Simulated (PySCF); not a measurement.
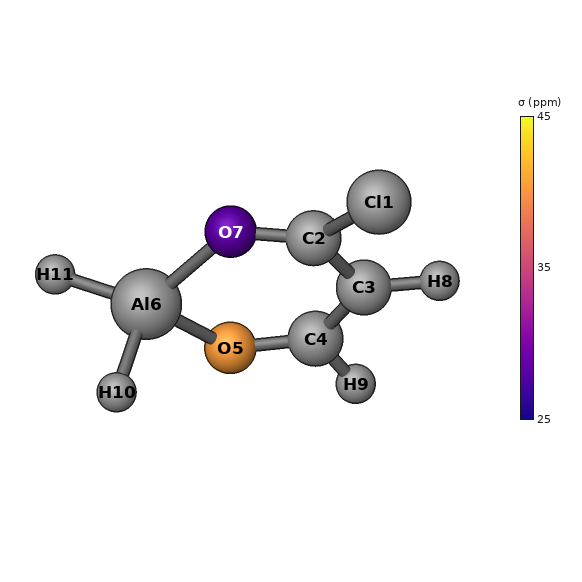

Atoms are coloured by their isotropic NMR shieldings (O only, the others grey). Geometry: a frame of a GFN2-xTB molecular-dynamics simulation, not a minimum. Method: GIAO PBE0/pcSseg-1 NMR shielding, non-relativistic, gas phase (PySCF 2.14.0).

List the isotropic NMR shieldings of the O atoms.

```tsv
atom	σ (ppm)
O5	40.4
O7	28.4
```

Run time: the PBE0/pcSseg-1 NMR shielding run behind this (11 atoms in its input) took 38 s on one thread (processor not recorded).
